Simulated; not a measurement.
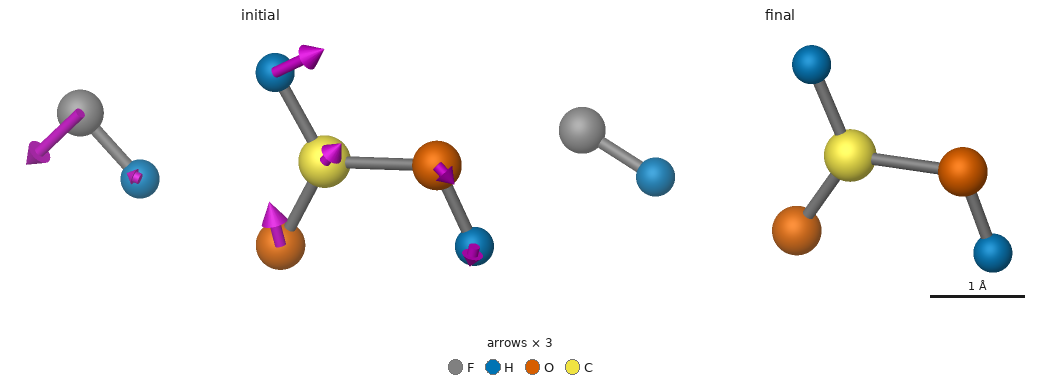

The structure of CH₃FO₂ before (left) and after (right) a relaxation, at one scale. The purple arrows give the displacements, magnified 3 times.

The picture is a ball-and-stick view, seen at a tilt.

All numbers below come from RKS PBE0-D4/def2-TZVP.

The input:
```yaml
crystal:
  periodic: [false, false, false]
  atoms:
    - {symbol: F, position_ang: [0.255927, 0.072768, -2.416296]}
    - {symbol: H, position_ang: [-0.394588, -0.105864, -1.741029]}
    - {symbol: O, position_ang: [0.323474, 0.086180, 1.762895]}
    - {symbol: C, position_ang: [0.156113, 0.042409, 0.441520]}
    - {symbol: O, position_ang: [-0.893518, -0.244223, -0.113851]}
    - {symbol: H, position_ang: [-0.541427, -0.151362, 2.170053]}
    - {symbol: H, position_ang: [1.093919, 0.299992, -0.103193]}
basis:
  gaussian: {orbitals: def2-TZVP}
hamiltonian: {xc: pbe0, dispersion: d4}
relax: {f_tol: 0.005, max_steps: 200}
```

Run as
```bash
dft run in.yaml --threads 4 --pin off --events-out ev --progress --plain --max-ram 9574MiB
```

Q: Describe what moved and what it gained.

A: The energy falls by 5.53 kJ/mol in 7 geometry steps. Largest force component: 1.2 eV/Å at the start, 0.0031 eV/Å at the end. The largest move after the best rigid fit is that of F1, 0.33 Å. Largest moves by element: F 0.33 Å, H 0.23 Å, O 0.17 Å, C 0.11 Å. Among the contacts that change: C4–H7 1.115 → 1.096 Å, C4–O5 1.222 → 1.204 Å, O3–H6 0.985 → 0.970 Å, F1–H2 0.954 → 0.942 Å. Cost: 9.5 s on 4 threads of Intel Xeon Platinum 8488C, on a shared host.
